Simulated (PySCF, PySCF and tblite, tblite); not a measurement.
# C5H11GeNO2: telling isomers apart by computed NMR, part 2 of 3

PySCF and tblite. Atoms count from 0. Earlier steps stand in the parts before.

## 6. GFN2-xTB relaxation, isomer B, conformer 1

The job: settings as JSON, then the geometry in Å.

```
{"job": {"xc": "GFN2-xTB", "basis": "xTB", "kind": "relax"}, "charge": 0, "multiplicity": 1}
C      3.631000     0.918200     0.173200
C      2.139300     0.736500     0.118800
O      1.408100     1.728200    -0.054700
O      1.611200    -0.540300     0.335300
C      0.247500    -0.882400     0.336300
C     -0.131600    -2.308500     0.600400
N     -0.654000     0.028800     0.077400
C     -2.087600    -0.205200     0.043800
Ge    -2.994300     1.457300    -0.367600
H      3.929500     1.676700    -0.572200
H      3.917200     1.262600     1.184900
H      4.131000    -0.041000    -0.049000
H     -0.664000    -2.735100    -0.261500
H     -0.771400    -2.366000     1.499000
H      0.782500    -2.903700     0.791800
H     -2.452800    -0.575700     1.037400
H     -2.336600    -0.946900    -0.748100
H     -2.671200     2.499000     0.728500
H     -4.530000     1.221900    -0.408400
H     -2.508900     1.986300    -1.738100
```

The log of the run:

```text
step      E/eV     max force
  0    -796.15251    4.001
  1    -796.29611    4.882
  2    -796.48962    0.909
  3    -796.53722    0.822
  4    -796.61150    0.619
  5    -796.63776    0.490
  6    -796.66696    0.372
  7    -796.68174    0.472
  8    -796.71240    0.467
  9    -796.73076    0.399
 10    -796.74347    0.247
 11    -796.74963    0.193
 12    -796.75402    0.156
 13    -796.75815    0.158
 14    -796.76293    0.154
 15    -796.76812    0.229
 16    -796.77270    0.225
 17    -796.77572    0.137
 18    -796.77767    0.087
 19    -796.77946    0.128
 20    -796.78161    0.145
 21    -796.78373    0.111
 22    -796.78538    0.099
 23    -796.78664    0.092
 24    -796.78785    0.083
 25    -796.78903    0.071
 26    -796.78998    0.063
 27    -796.79066    0.066
 28    -796.79121    0.063
 29    -796.79165    0.061
 30    -796.79200    0.048
 31    -796.79227    0.039
 32    -796.79227    0.039
 33    -796.79240    0.031
 34    -796.79265    0.044
 35    -796.79270    0.047
 36    -796.79277    0.026
 37    -796.79291    0.037
 38    -796.79294    0.026
 39    -796.79298    0.021
 40    -796.79305    0.015
 41    -796.79307    0.016
 42    -796.79311    0.013
 43    -796.79313    0.012
 44    -796.79315    0.014
 45    -796.79317    0.015
 46    -796.79320    0.015
 47    -796.79323    0.017
 48    -796.79327    0.019
 49    -796.79331    0.018
 50    -796.79334    0.013
 51    -796.79338    0.015
 52    -796.79343    0.021
 53    -796.79349    0.024
 54    -796.79357    0.025
 55    -796.79366    0.024
 56    -796.79376    0.022
 57    -796.79384    0.022
 58    -796.79392    0.020
 59    -796.79398    0.017
 60    -796.79405    0.020
 61    -796.79414    0.021
 62    -796.79423    0.026
 63    -796.79433    0.030
 64    -796.79442    0.026
 65    -796.79450    0.019
 66    -796.79457    0.016
 67    -796.79463    0.020
 68    -796.79468    0.019
 69    -796.79474    0.017
 70    -796.79480    0.021
 71    -796.79489    0.026
 72    -796.79500    0.029
 73    -796.79512    0.028
 74    -796.79524    0.024
 75    -796.79535    0.024
 76    -796.79548    0.030
 77    -796.79560    0.027
 78    -796.79568    0.045
 79    -796.79573    0.026
 80    -796.79581    0.021
 81    -796.79588    0.015
 82    -796.79593    0.014
 83    -796.79598    0.013
 84    -796.79602    0.013
 85    -796.79604    0.012
 86    -796.79606    0.012
 87    -796.79608    0.012
 88    -796.79611    0.013
 89    -796.79615    0.011
 90    -796.79617    0.011
 91    -796.79620    0.011
 92    -796.79623    0.014
 93    -796.79627    0.019
 94    -796.79635    0.027
 95    -796.79645    0.029
 96    -796.79658    0.035
 97    -796.79675    0.044
 98    -796.79695    0.051
 99    -796.79707    0.116
100    -796.79747    0.035
101    -796.79779    0.028
102    -796.79808    0.092
103    -796.79824    0.049
104    -796.79852    0.033
105    -796.79870    0.082
106    -796.79893    0.041
107    -796.79905    0.031
108    -796.79915    0.049
109    -796.79921    0.024
110    -796.79929    0.018
111    -796.79934    0.010
112    -796.79936    0.011
113    -796.79938    0.011
114    -796.79940    0.013
115    -796.79943    0.017
116    -796.79947    0.016
117    -796.79950    0.013
118    -796.79952    0.013
119    -796.79955    0.011
120    -796.79957    0.011
121    -796.79959    0.012
122    -796.79961    0.010
123    -796.79963    0.009
124    -796.79964    0.011
125    -796.79966    0.013
126    -796.79967    0.012
127    -796.79968    0.006
128    -796.79969    0.007
129    -796.79970    0.008
130    -796.79971    0.010
131    -796.79972    0.012
132    -796.79974    0.011
133    -796.79975    0.009
134    -796.79977    0.008
135    -796.79978    0.012
136    -796.79979    0.008
137    -796.79980    0.007
138    -796.79982    0.008
139    -796.79984    0.011
140    -796.79988    0.018
141    -796.79995    0.024
142    -796.80003    0.021
143    -796.80012    0.023
144    -796.80022    0.031
145    -796.80033    0.040
146    -796.80046    0.029
147    -796.80060    0.072
148    -796.80072    0.081
149    -796.80093    0.058
150    -796.80111    0.036
151    -796.80127    0.033
152    -796.80140    0.036
153    -796.80147    0.027
154    -796.80158    0.050
155    -796.80171    0.073
156    -796.80201    0.071
157    -796.80228    0.076
158    -796.80268    0.070
159    -796.80313    0.060
160    -796.80363    0.086
161    -796.80431    0.103
162    -796.80490    0.099
163    -796.80542    0.051
164    -796.80601    0.073
165    -796.80676    0.077
166    -796.80774    0.097
167    -796.80898    0.074
168    -796.80129    0.442
169    -796.81026    0.061
170    -796.81093    0.057
171    -796.80881    0.334
172    -796.81276    0.052
173    -796.81348    0.053
174    -796.81421    0.191
175    -796.81539    0.097
176    -796.81620    0.068
177    -796.81972    0.089
178    -796.82186    0.116
179    -796.82410    0.132
180    -796.82769    0.164
181    -796.82940    0.146
182    -796.83143    0.149
183    -796.83264    0.290
184    -796.83531    0.075
185    -796.83677    0.111
186    -796.83839    0.109
187    -796.83962    0.083
188    -796.84168    0.135
189    -796.84429    0.178
190    -796.84714    0.143
191    -796.84954    0.177
192    -796.85199    0.173
193    -796.85598    0.147
194    -796.86165    0.168
195    -796.86741    0.151
196    -796.87396    0.193
197    -796.87933    0.215
198    -796.88423    0.171
199    -796.88077    0.479
200    -796.89243    0.193
201    -796.89662    0.103
202    -796.90210    0.550
203    -796.90724    0.134
204    -796.91141    0.092
205    -796.91558    0.211
206    -796.91864    0.166
207    -796.92240    0.179
208    -796.92616    0.169
209    -796.92826    0.182
210    -796.93046    0.140
211    -796.93270    0.178
212    -796.93553    0.121
213    -796.93836    0.102
214    -796.94060    0.099
215    -796.94165    0.083
216    -796.94285    0.062
217    -796.94380    0.080
218    -796.94443    0.090
219    -796.94514    0.069
220    -796.94606    0.058
221    -796.94690    0.075
222    -796.94776    0.093
223    -796.94856    0.076
224    -796.94923    0.057
225    -796.94983    0.054
226    -796.95051    0.084
227    -796.95136    0.096
228    -796.95247    0.093
229    -796.95387    0.102
230    -796.95559    0.099
231    -796.95751    0.101
232    -796.95948    0.118
233    -796.96119    0.134
234    -796.96265    0.107
235    -796.96380    0.083
236    -796.96450    0.050
237    -796.96489    0.040
238    -796.96531    0.053
239    -796.96576    0.064
240    -796.96622    0.047
241    -796.96660    0.046
242    -796.96691    0.037
243    -796.96718    0.035
244    -796.96739    0.031
245    -796.96758    0.030
246    -796.96777    0.031
247    -796.96795    0.032
248    -796.96814    0.031
249    -796.96833    0.035
250    -796.96852    0.042
251    -796.96867    0.033
252    -796.96878    0.026
253    -796.96885    0.017
254    -796.96889    0.017
255    -796.96892    0.014
256    -796.96895    0.010
257    -796.96896    0.006
258    -796.96897    0.007
259    -796.96898    0.008
260    -796.96899    0.007
261    -796.96901    0.008
262    -796.96902    0.007
263    -796.96903    0.007
264    -796.96904    0.006
265    -796.96905    0.006
266    -796.96906    0.006
267    -796.96906    0.007
268    -796.96907    0.008
269    -796.96908    0.007
270    -796.96909    0.005
271    -796.96909    0.005
272    -796.96910    0.006
273    -796.96911    0.006
274    -796.96911    0.005
275    -796.96912    0.006
276    -796.96913    0.007
277    -796.96914    0.007
278    -796.96915    0.008
279    -796.96916    0.009
280    -796.96918    0.010
281    -796.96920    0.010
282    -796.96922    0.011
283    -796.96926    0.012
284    -796.96929    0.011
285    -796.96931    0.011
286    -796.96934    0.015
287    -796.96938    0.021
288    -796.96944    0.022
289    -796.96950    0.019
290    -796.96956    0.018
291    -796.96959    0.036
292    -796.96969    0.030
293    -796.96977    0.019
294    -796.96987    0.024
295    -796.96998    0.031
296    -796.97014    0.043
297    -796.97040    0.054
298    -796.97053    0.065
299    -796.97082    0.024
300    -796.97092    0.027
301    -796.97113    0.039
302    -796.97127    0.029
303    -796.97154    0.043
304    -796.97185    0.045
305    -796.97205    0.038
306    -796.97186    0.113
307    -796.97227    0.025
308    -796.97235    0.016
309    -796.97245    0.021
310    -796.97250    0.018
311    -796.97262    0.015
312    -796.97266    0.014
313    -796.97271    0.018
314    -796.97274    0.017
315    -796.97278    0.021
316    -796.97283    0.021
317    -796.97288    0.019
318    -796.97293    0.018
319    -796.97298    0.016
320    -796.97299    0.034
321    -796.97306    0.016
322    -796.97310    0.013
323    -796.97319    0.014
324    -796.97322    0.016
325    -796.97328    0.018
326    -796.97331    0.015
327    -796.97334    0.011
328    -796.97337    0.010
329    -796.97340    0.011
330    -796.97343    0.012
331    -796.97346    0.013
332    -796.97350    0.013
333    -796.97355    0.012
334    -796.97359    0.013
335    -796.97365    0.018
336    -796.97372    0.022
337    -796.97379    0.019
338    -796.97385    0.015
339    -796.97380    0.046
340    -796.97390    0.015
341    -796.97393    0.013
342    -796.97401    0.018
343    -796.97405    0.016
344    -796.97411    0.016
345    -796.97416    0.014
346    -796.97420    0.011
347    -796.97422    0.012
348    -796.97425    0.012
349    -796.97426    0.011
350    -796.97429    0.009
351    -796.97431    0.007
352    -796.97432    0.007
353    -796.97433    0.007
354    -796.97434    0.009
355    -796.97436    0.009
356    -796.97437    0.010
357    -796.97439    0.012
358    -796.97441    0.011
359    -796.97443    0.013
360    -796.97445    0.011
361    -796.97447    0.009
362    -796.97450    0.010
363    -796.97451    0.010
364    -796.97453    0.009
365    -796.97454    0.010
366    -796.97456    0.009
367    -796.97458    0.011
368    -796.97459    0.010
369    -796.97461    0.010
370    -796.97462    0.009
371    -796.97463    0.007
372    -796.97464    0.008
373    -796.97465    0.010
374    -796.97467    0.008
375    -796.97468    0.007
376    -796.97469    0.007
377    -796.97470    0.009
378    -796.97470    0.008
379    -796.97471    0.013
380    -796.97473    0.009
381    -796.97474    0.006
382    -796.97475    0.006
383    -796.97476    0.007
384    -796.97477    0.006
385    -796.97478    0.007
386    -796.97479    0.006
387    -796.97480    0.007
388    -796.97481    0.008
389    -796.97482    0.006
390    -796.97482    0.005
391    -796.97483    0.006
392    -796.97483    0.006
393    -796.97484    0.005
394    -796.97484    0.003
```

The energy fell by 0.822 eV, and the atoms moved 0.88 Å (root mean square).

## 7. Shieldings, isomer B, conformer 1: wB97X-D/6-31G*

The job: settings as JSON, then the geometry in Å.

```
{"job": {"xc": "wB97X-D", "basis": "6-31G*", "kind": "nmr", "pop": false}, "charge": 0, "multiplicity": 1}
C      3.158026     1.077400     0.279721
C      1.708067     0.727082     0.090679
O      0.898048     1.413757    -0.466655
O      1.448824    -0.493739     0.609307
C      0.116415    -0.899330     0.600686
C     -0.091524    -2.244280    -0.030102
N     -0.707397    -0.085928     1.077792
C     -2.104742    -0.162635     0.899380
Ge    -2.306052     1.215126    -0.531639
H      3.437516     1.867039    -0.410624
H      3.294547     1.429931     1.300291
H      3.779592     0.198592     0.135532
H     -0.413112    -2.118711    -1.064706
H     -0.857569    -2.799954     0.506449
H      0.841889    -2.800025    -0.014979
H     -2.595375     0.188370     1.808195
H     -2.496026    -1.150827     0.632225
H     -1.703417     2.490568    -0.084165
H     -3.766391     1.432176    -0.834783
H     -1.646466     0.726064    -1.775314
```

The log of the run:

```text
coarse grid: 75992 points
cycle   1  E = -2478.7500494011  dE =  1.007e+00  |g| = 1.043e+00  |ddm| = 4.200e+00
cycle   2  E = -2478.5981752973  dE =  1.519e-01  |g| = 1.440e+00  |ddm| = 1.749e+00
cycle   3  E = -2478.9632420672  dE = -3.651e-01  |g| = 1.918e-01  |ddm| = 1.074e+00
cycle   4  E = -2478.9692786809  dE = -6.037e-03  |g| = 7.254e-02  |ddm| = 1.727e-01
cycle   5  E = -2478.9702480346  dE = -9.694e-04  |g| = 1.474e-02  |ddm| = 5.952e-02
cycle   6  E = -2478.9703009779  dE = -5.294e-05  |g| = 5.763e-03  |ddm| = 1.787e-02
cycle   7  E = -2478.9703088922  dE = -7.914e-06  |g| = 1.763e-03  |ddm| = 7.976e-03
final grid: 161584 points
cycle   8  E = -2478.9692687935  dE = -1.987e-06  |g| = 2.086e-03  |ddm| = 4.923e-03
cycle   9  E = -2478.9692686818  dE =  1.117e-07  |g| = 2.312e-03  |ddm| = 2.908e-03
cycle  10  E = -2478.9692695701  dE = -8.883e-07  |g| = 2.898e-04  |ddm| = 1.544e-03
cycle  11  E = -2478.9692695902  dE = -2.009e-08  |g| = 8.951e-05  |ddm| = 2.876e-04
cycle  12  E = -2478.9692695949  dE = -4.725e-09  |g| = 3.713e-05  |ddm| = 2.618e-04
cycle  13  E = -2478.9692695953  dE = -3.674e-10  |g| = 1.435e-05  |ddm| = 4.706e-05
converged SCF energy = -2478.9692695953

GIAO shielding tensors (ppm)
atom      isotropic    diamagn.    paramagn.     s11        s22        s33       span
  0 C      174.495     253.351     -78.856    153.205    168.563    201.716     48.510
  1 C       35.749     247.526    -211.777    -61.971     81.737     87.481    149.452
  2 O      -67.570     403.188    -470.758   -360.833   -152.361    310.484    671.317
  3 O       76.439     405.569    -329.129    -69.631    131.284    167.665    237.296
  4 C       54.676     253.625    -198.949    -49.759     92.570    121.218    170.977
  5 C      181.644     255.526     -73.882    170.184    176.541    198.207     28.023
  6 N      -28.631     328.704    -357.335   -322.443    -21.139    257.689    580.133
  7 C      157.231     248.733     -91.502    136.149    152.906    182.638     46.489
  8 Ge    1709.365    2759.441   -1050.076   1633.165   1723.240   1771.690    138.525
  9 H       30.690      28.687       2.003     26.736     29.607     35.728      8.991
 10 H       30.341      29.157       1.183     27.467     28.907     34.648      7.181
 11 H       30.631      30.076       0.555     26.537     30.484     34.873      8.336
 12 H       30.623      32.748      -2.125     26.878     29.999     34.991      8.114
 13 H       30.531      31.308      -0.777     26.085     30.132     35.375      9.289
 14 H       30.842      31.479      -0.637     26.285     30.307     35.935      9.650
 15 H       28.829      30.215      -1.385     25.616     26.507     34.366      8.750
 16 H       29.108      31.561      -2.453     25.107     28.951     33.266      8.159
 17 H       28.504      31.095      -2.590     21.729     24.258     39.526     17.797
 18 H       28.548      29.014      -0.466     21.801     23.005     40.836     19.035
 19 H       28.954      32.140      -3.186     22.552     25.187     39.122     16.570
```

It took 43 s on 1 thread of Arm Neoverse V1, shared host; peak memory 0.85 GiB.

This run: HOMO -8.47 eV, LUMO 1.81 eV; dipole 2.54 D.

## 8. Single-point energy, isomer B, conformer 1: PBE0/def2-SVP

The job, as its differences from that of step 7:

```diff
@@ -1,2 +1,2 @@
-{"job": {"xc": "wB97X-D", "basis": "6-31G*", "kind": "nmr", "pop": false}, "charge": 0, "multiplicity": 1}
+{"job": {"xc": "PBE0", "basis": "def2-SVP", "kind": "sp"}, "charge": 0, "multiplicity": 1}
 C      3.158026     1.077400     0.279721
```

The log of the run:

```text
coarse grid: 75992 points
cycle   1  E = -2477.8683680254  dE =  7.252e-01  |g| = 9.909e-01  |ddm| = 4.649e+00
cycle   2  E = -2477.4206209833  dE =  4.477e-01  |g| = 1.807e+00  |ddm| = 2.593e+00
cycle   3  E = -2478.0349186763  dE = -6.143e-01  |g| = 3.523e-01  |ddm| = 1.958e+00
cycle   4  E = -2478.0579246780  dE = -2.301e-02  |g| = 8.484e-02  |ddm| = 3.470e-01
cycle   5  E = -2478.0590485068  dE = -1.124e-03  |g| = 3.273e-02  |ddm| = 7.718e-02
cycle   6  E = -2478.0592489854  dE = -2.005e-04  |g| = 7.250e-03  |ddm| = 2.765e-02
cycle   7  E = -2478.0592575778  dE = -8.592e-06  |g| = 3.647e-03  |ddm| = 9.295e-03
cycle   8  E = -2478.0592604016  dE = -2.824e-06  |g| = 6.296e-04  |ddm| = 3.601e-03
final grid: 161584 points
cycle   9  E = -2478.0592543757  dE =  8.737e-08  |g| = 1.086e-03  |ddm| = 2.900e-03
cycle  10  E = -2478.0592536088  dE =  7.669e-07  |g| = 2.201e-03  |ddm| = 2.928e-03
cycle  11  E = -2478.0592546079  dE = -9.991e-07  |g| = 2.002e-04  |ddm| = 2.003e-03
cycle  12  E = -2478.0592546149  dE = -7.028e-09  |g| = 2.891e-05  |ddm| = 1.818e-04
cycle  13  E = -2478.0592546151  dE = -1.583e-10  |g| = 9.129e-06  |ddm| = 2.959e-05
converged SCF energy = -2478.0592546151
```

It took 20 s on 1 thread of Arm Neoverse V1, shared host.

Key values: HOMO -6.78 eV, LUMO -0.19 eV; dipole 2.51 D.

## 9. Averages, isomer B: properties at wB97X-D/6-31G*

The job: settings as JSON, then the geometry in Å.

```
{"job": {"study": "conf", "smiles": "CC(=O)O/C(C)=N/[CH2][GeH3]", "search": {"seed": 6702, "n_embed": 150, "ff_keep": 22, "window": 2.5, "nmax": 6, "temps": [250, 298.15, 350], "t_ref": 298.15, "order": 0.0005}, "level": {"nmr": {"xc": "wB97X-D", "basis": "6-31G*"}, "sp": {"xc": "PBE0", "basis": "def2-SVP"}}, "kind": "conf"}, "charge": 0, "multiplicity": 1}
C      3.158026     1.077400     0.279721
C      1.708067     0.727082     0.090679
O      0.898048     1.413757    -0.466655
O      1.448824    -0.493739     0.609307
C      0.116415    -0.899330     0.600686
C     -0.091524    -2.244280    -0.030102
N     -0.707397    -0.085928     1.077792
C     -2.104742    -0.162635     0.899380
Ge    -2.306052     1.215126    -0.531639
H      3.437516     1.867039    -0.410624
H      3.294547     1.429931     1.300291
H      3.779592     0.198592     0.135532
H     -0.413112    -2.118711    -1.064706
H     -0.857569    -2.799954     0.506449
H      0.841889    -2.800025    -0.014979
H     -2.595375     0.188370     1.808195
H     -2.496026    -1.150827     0.632225
H     -1.703417     2.490568    -0.084165
H     -3.766391     1.432176    -0.834783
H     -1.646466     0.726064    -1.775314
```

The log of the run:

```text
conformer  sym    E(xTB)   E(DFT)   G(298.15 K)  weight  dipole/D
    1     C1      0.000    0.000    0.000   1.0000    2.512

mean shielding (ppm) by class
class atoms           250 K   298.15 K      350 K
  0 C  0            174.495    174.495    174.495
  1 C  1             35.749     35.749     35.749
  2 O  2             -67.57     -67.57     -67.57
  3 O  3             76.439     76.439     76.439
  4 C  4             54.676     54.676     54.676
  5 C  5            181.644    181.644    181.644
  6 N  6            -28.631    -28.631    -28.631
  7 C  7            157.231    157.231    157.231
  8 Ge 8           1709.365   1709.365   1709.365
  9 H  9,10,11       30.554     30.554     30.554
 10 H  12,13,14      30.665     30.665     30.665
 11 H  15,16         28.969     28.969     28.969
 12 H  17,18,19      28.668     28.668     28.668
```

The search (ETKDG and KDG, UFF, GFN2-xTB) embedded 150 structures, kept 2 distinct ones after the force field and 1 after xTB; 1 was carried on (window 2.5 kcal/mol at the search's own energies). Energies: PBE0/def2-SVP with D3(BJ).

The conformers at 298 K:

| no. | group | mirror pair | ΔE xTB | ΔE DFT | ΔG | weight (%) | μ (D) | O2–C1–O3–C4 (°) | C1–O3–C4–N6 (°) | C4–N6–C7–Ge8 (°) | A, B, C (GHz) |
| --- | --- | --- | --- | --- | --- | --- | --- | --- | --- | --- | --- |
| 1 | C1 | yes | 0.00 | 0.00 | 0.00 | 100.0 | 2.51 | -7 | -51 | -101 | 1.82, 0.69, 0.55 |

Energies in kcal/mol. ΔG holds xTB vibrations and rotation, symmetry numbers and mirror pairs.

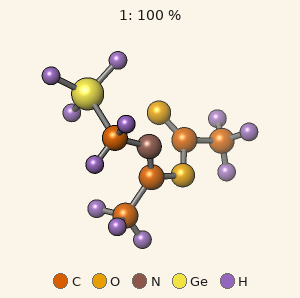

The one conformer.

Shifts against references run at the same level (13C TMS 196.9, 15N NH3 261.6, 1H TMS 32.52, 17O H2O 326.7 ppm of shielding), by class of atoms, at 298 K:

| atoms | environment | average |
| --- | --- | --- |
| C1 | ester carbonyl carbon | 161.1 |
| C4 | C=N carbon | 142.2 |
| C7 | sp3 CH2 bonded to Ge and N | 39.6 |
| C0 | methyl carbon α to a carbonyl | 22.4 |
| C5 | methyl carbon | 15.2 |
| H17, H18, H19 | hydrogen on a germanium bonded to C | 3.85 |
| H15, H16 | hydrogen on an sp3 CH2 bonded to Ge and N | 3.55 |
| H9, H10, H11 | hydrogen on a methyl carbon α to a carbonyl | 1.96 |
| H12, H13, H14 | hydrogen on a methyl carbon | 1.85 |
| O2 | ester carbonyl oxygen | 394.2 |
| O3 | ester alkoxy oxygen | 250.2 |
| N6 | imine nitrogen | 290.2 |
| Ge8 | germanium bonded to C, 3 H | 1709 (σ) |

Effective distances for nuclear Overhauser effects, ⟨r⁻⁶⟩^(−1/6) over all pairs of two classes (Å): H12···H15 2.95; H15···H17 3.29.

(Part 2 of 3 ends here.)
